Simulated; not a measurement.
## Abstraction of F: C3H7F + GeH2(CH3) → C3H7 + GeH2(CH3)F

Species: C3H7F (2-fluoropropane) `CC(C)F`, singlet; GeH2(CH3), doublet; C3H7 (methylethyl) `C[CH]C`, doublet; GeH2(CH3)F, singlet. A radical takes F: the energy is the difference in strength between the C–F bond broken and the Ge–F bond made.

Shapes, held fixed at every level: PBE0-D4/def2-TZVP. Programs: an electronic-structure code. The zero-point and thermal change to 298 K, harmonic and unscaled (PBE0-D4/def2-TZVP), is -7.0 kJ/mol.

| level | kind | ΔH(298 K) (kJ/mol) | less CCSD(T)/def2-TZVPP |
| --- | --- | --- | --- |
| HF/def2-SVP | Hartree–Fock | -78.4 | -13.1 |
| HF/def2-TZVPP | Hartree–Fock | -87.0 | -21.7 |
| r2SCAN-D4/def2-TZVPP | meta-GGA | -73.3 | -8.0 |
| r2SCAN0-D4/def2-TZVPP | global hybrid | -73.3 | -8.0 |
| wB97M-V/def2-TZVPP | range-separated hybrid | -59.2 | +6.1 |
| wB97X-V/def2-TZVPP | range-separated hybrid | -67.0 | -1.7 |
| CCSD(T)/def2-TZVPP | coupled cluster or CI | -65.3 | 0.0 |

The highest level, CCSD(T)/def2-TZVPP, gives ΔH(298 K) = -65.3 kJ/mol; the levels span -87.0 to -59.2. The column of differences is taken from that level and isn't an error. No measured value is set beside it here. Open shells run unrestricted unless RO is named. Relativity is left out for Ge unless named. Correlated rows may include outer-core shells of Ge, which these sets cover unevenly.

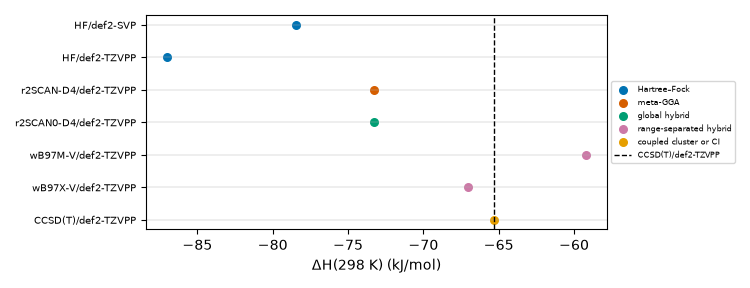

The values of the table, level by level.

Time and hardware: 28 timed runs behind this (inputs of 7 to 11 atoms) needed 2.8 s to 6.4 min of wall time each (median 7.3 s), on 2 threads (processor not recorded). Among them: CCSD(T)/def2-SVP single point (4 runs), 2.8 to 4.9 s each; PBE0-D4/def2-TZVP vibrational analysis (4 runs), 59 s to 2 min each. The times give a sense of scale, and aren't a controlled comparison. The program was a development build.
